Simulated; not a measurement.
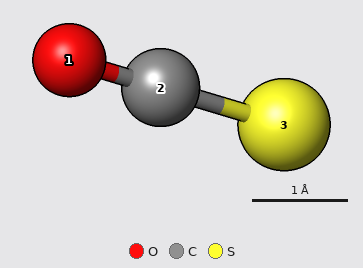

Fig. 1: The input geometry (ball-and-stick view, seen at a tilt; atoms are numbered from 1 in the order of the input). Bond lengths as drawn: C–O 1.15 Å and C–S 1.56 Å.

**Run report: COS (charge +1), single-point calculation**

COS, charge +1, multiplicity 2, computed with wB97M-V/def2-TZVP, UKS.

The run did not end well. The geometry is that of the parent species in another charge or spin state. The geometry comes from this level: PBE0-D4/def2-TZVP.

## The input
```yaml
crystal:
  periodic: [false, false, false]
  atoms:
    - {symbol: O, position_ang: [0.921990, 0.684410, 0.582150]}
    - {symbol: C, position_ang: [0.096740, 0.071800, 0.061080]}
    - {symbol: S, position_ang: [-1.018720, -0.756210, -0.643230]}
basis:
  gaussian: {orbitals: def2-TZVP}
hamiltonian: {xc: {name: wB97M-V}}
output: {orbitals: {seedname: orbitals}}
accuracy: high
total_charge: 1
magnetization: {spin_polarized: true, initial_magnetization: 1}
```

Command:
```bash
dft run run.yaml --threads 1 --pin off --max-ram 3480MiB --events-out events.jsonl --progress --plain --runs-dir runs
```

## What the program printed
```
Functional definition: wB97M-V
  name "wB97M-V"
  parameter omega = 0.3/bohr
  parameter cx = 0.15
  parameter cx01 = 1.007
  parameter cx10 = 0.259
  parameter css00 = 0.443
  parameter css04 = -1.437
  parameter css10 = -4.535
  parameter css20 = -3.390
  parameter css43 = 4.278
  parameter cos00 = 1.000
  parameter cos10 = 1.358
  parameter cos20 = 2.924
  parameter cos21 = -8.812
  parameter cos60 = -1.390
  parameter cos61 = 9.142
  parameter b = 6.0
  parameter c = 0.01
  gx(w, u) = 1 - cx + cx01*u + cx10*w
  gss(w, u) = css00 + css04*u^4 + css10*w + css20*w^2 + css43*w^4*u^3
  gos(w, u) = cos00 + cos10*w + (cos20 + cos21*u)*w^2 + (cos60 + cos61*u)*w^6
  exchange = spin_sum(e_x_unif_sr(omega)*gx(b97_w, b97_u_x)) + cx*exact_x_sr(omega) + exact_x_lr(omega)
  correlation = spin_sum(e_c_pw_mod_same_spin*gss(b97_w, b97_u_same))
      + integral(e_c_pw_mod_opposite_spin*gos(b97_w_opposite, b97_u_opposite)) + vv10(b, c)
1426 factors; integrals over basis functions are off by at most 3.9e-9 eV
241 factors; integrals over basis functions are off by at most 1.1e-9 eV
mean field evaluation 1: about -13898.2207 eV, gradient 5.2e1 eV
mean field evaluation 2: about -13868.4454 eV, gradient 9.6e1 eV
mean field evaluation 4: about -13908.5962 eV, gradient 4.8e0 eV
mean field evaluation 8: about -13908.8214 eV, gradient 7.6e-1 eV
mean field evaluation 16: about -13908.8269 eV, gradient 1.3e-3 eV
mean field evaluation 32: about -13908.7574 eV, gradient 2.9e0 eV
mean field evaluation 64: about -13908.8269 eV, gradient 2.9e-8 eV
```

## What the run reported

```csv
quantity,value
outcome,stopped at the time limit
hardware,"1 thread of AMD EPYC (Zen 5), 32 GiB of memory available, shared host"
wall time,5.3 min
peak memory,0.66 GiB
```

## What went wrong

The run was cut off by its time limit, so the output is incomplete.
